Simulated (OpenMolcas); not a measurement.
# A ladder of methods for CH5FOSn (SMILES [CH3][SnH]([OH])[F])

CH5FOSn has 9 atoms, charge 0, and is taken as a singlet. SMILES: `[CH3][SnH]([OH])[F]`. The coordinates come from a PBE0-D4/def2-TZVP relaxation. This is one conformer, not always the lowest.

```xyz
9

C    -0.3480    1.3209   -0.1726
Sn   -0.2712   -0.7574    0.2376
O     1.5274   -1.3464    0.7250
F    -0.6132   -1.5960   -1.4646
H    -1.3617    1.6034   -0.4558
H    -0.0436    1.8854    0.7085
H     0.3298    1.5391   -0.9976
H    -1.3087   -1.4770    1.3718
H     2.1777   -1.2184    0.0306
```

Quantity: the dipole moment, in D. The values are calculated.

| level | kind | program | value (D) | CPU time |
| --- | --- | --- | --- | --- |
| HF/def2-SVP (core potential) | Hartree–Fock | OpenMolcas | 3.23 | 7.4 s |
| SVWN5/def2-SVP (core potential) | LDA | OpenMolcas | 2.76 | 19 s |
| BLYP/def2-SVP (core potential) | GGA | OpenMolcas | 2.70 | 30 s |
| PBE/def2-SVP (core potential) | GGA | OpenMolcas | 2.71 | 28 s |
| M06-L/def2-SVP (core potential) | meta-GGA | OpenMolcas | 2.80 | 37 s |
| TPSS/def2-SVP (core potential) | meta-GGA | OpenMolcas | 2.74 | 40 s |
| M06-2X/def2-SVP (core potential) | hybrid meta-GGA | OpenMolcas | 2.94 | 31 s |
| PBE0/def2-SVP (core potential) | global hybrid | OpenMolcas | 2.89 | 25 s |

The values span 2.70 to 3.23 D. Magnitudes only. Times are those of the runs behind each value, whatever else they computed, on shared processors: orders of magnitude only.

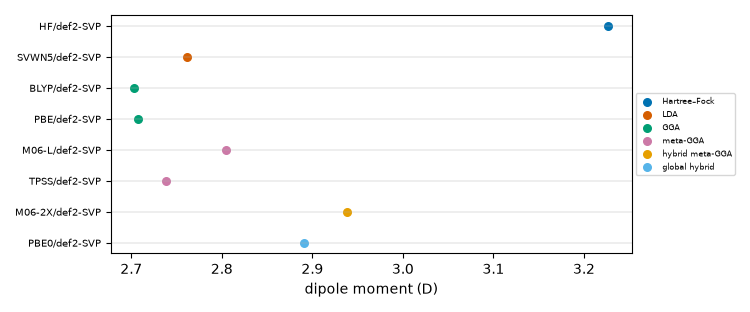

The values of the table, level by level.

Hardware for the timed runs behind this: one thread of Intel Xeon 6975P-C (Granite Rapids). The hosts were shared with other jobs.
